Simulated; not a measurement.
## Electronic structure of CH$_{5}$AlClN (SMILES [CH3][Al]([NH2])[Cl]) in real space

```xyz
9

C    -0.2343    1.3910   -0.5651
Al   -0.2747   -0.5024   -0.0885
N    -1.7763   -1.4167    0.1862
Cl    1.5303   -1.6107    0.1403
H     0.2993    1.5441   -1.5268
H     0.3144    1.9778    0.2015
H    -1.2503    1.8249   -0.6645
H    -1.8200   -2.4070    0.4368
H    -2.7200   -1.0300    0.1164
```

Method: RKS PBE/def2-SVP.

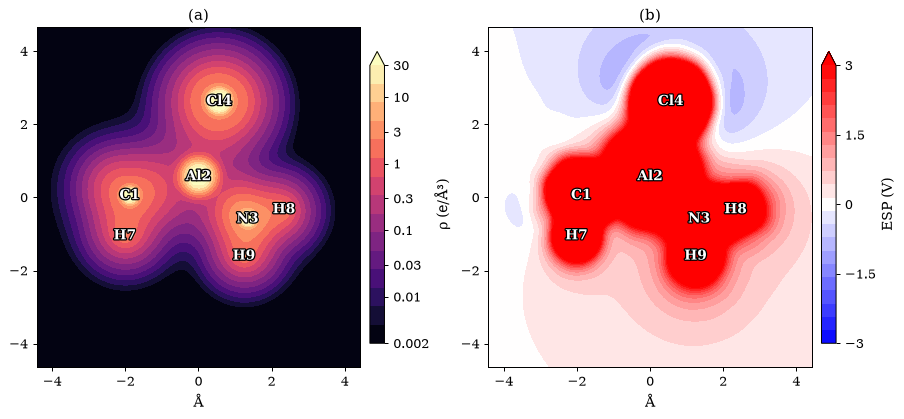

Figure 1. (a) electron density; (b) electrostatic potential on the plane of atoms C1, Al2 and N3.

**Read the bonding off the picture.**

- The plane passes through C, Al, N, Cl and H nuclei.
- Al–N (1.78 Å): the density is about 0.81 e/Å³ at the midpoint.
- C–Al (1.95 Å): the density is about 0.71 e/Å³ at the midpoint.
- Al–Cl (2.13 Å): ρ is about 0.66 e/Å³ halfway.
- N–H (1.02 Å): ρ at the midpoint is about 2.7 e/Å³.
- C–H (1.11 Å): ρ is about 1.8 e/Å³ halfway.
- In this plane, outside the dense part of the molecule, the potential is most negative (−0.9 V) near Cl4.

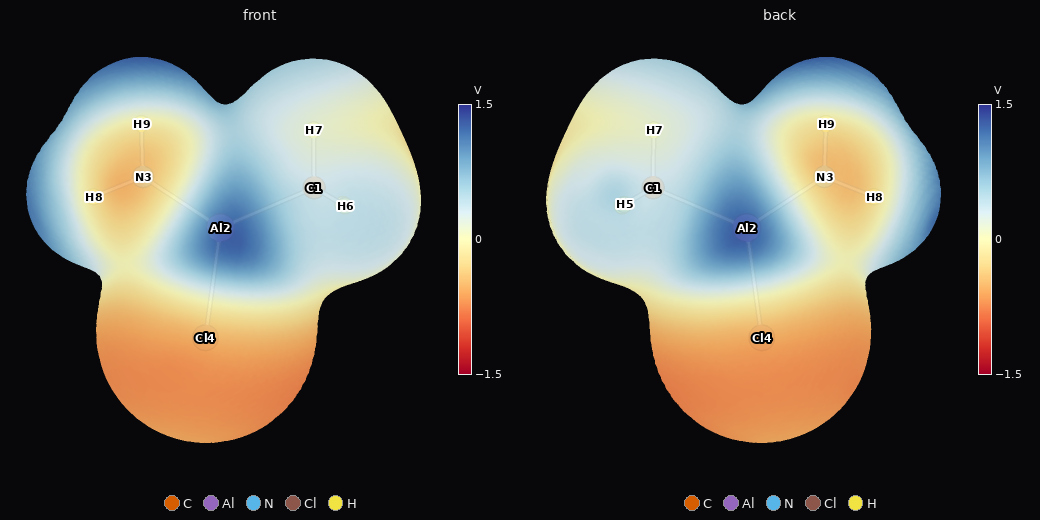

Figure 2. The electrostatic potential painted on the density surface at 0.001 e/bohr³, seen from the front and from behind; the colour scale runs from red (negative) to blue (positive).

**Describe the electrostatic potential map.**

The most negative region (about −0.8 V) lies over Cl4, the most positive (about +1.3 V) over Al2 and H9.

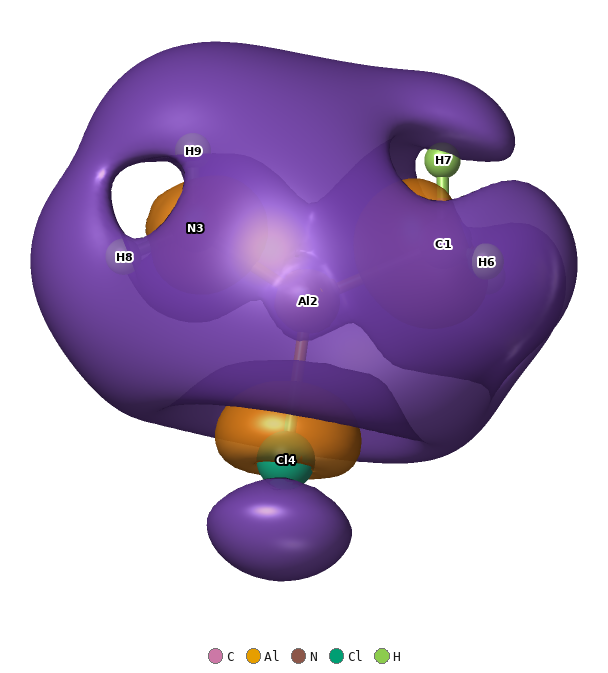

Figure 3. The LUMO at ±0.05 Å⁻³ᐟ² (orange and purple are the two phases), seen across its widest extent.

**Where does this orbital lie, and at what energy?**

By Hirshfeld shares it lies mainly on Al2 (about 45 %), Cl4 (about 10 %), C1 (about 10 %) and N3 (about 10 %). Its energy is −0.57 eV.

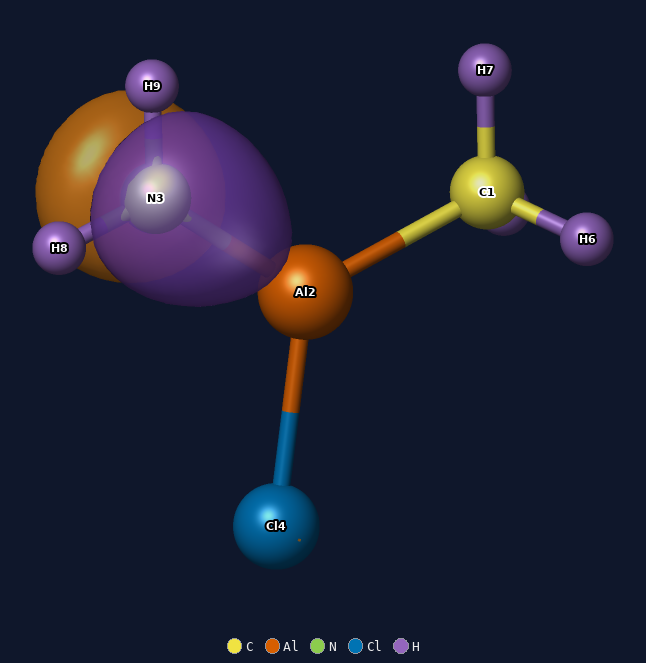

Figure 4. The HOMO at ±0.2 Å⁻³ᐟ² (orange and purple are the two phases), seen at a tilt.

**Where does this orbital lie, and at what energy?**

It lies mainly on N3 (about 70 %); largely a lone pair of N3. Its energy is −5.90 eV.

Timing: the PBE/def2-SVP relaxation behind this (9 atoms in its input) needed 37 s of wall time on one thread of Arm Neoverse V1, with a peak memory of 0.14 GiB. Command: `dft run input.yaml --threads 1 --pin off --max-ram 2048MiB --backend cpu --events-out ev --progress --plain --runs-dir out`. The host was shared, and the program was a development build.
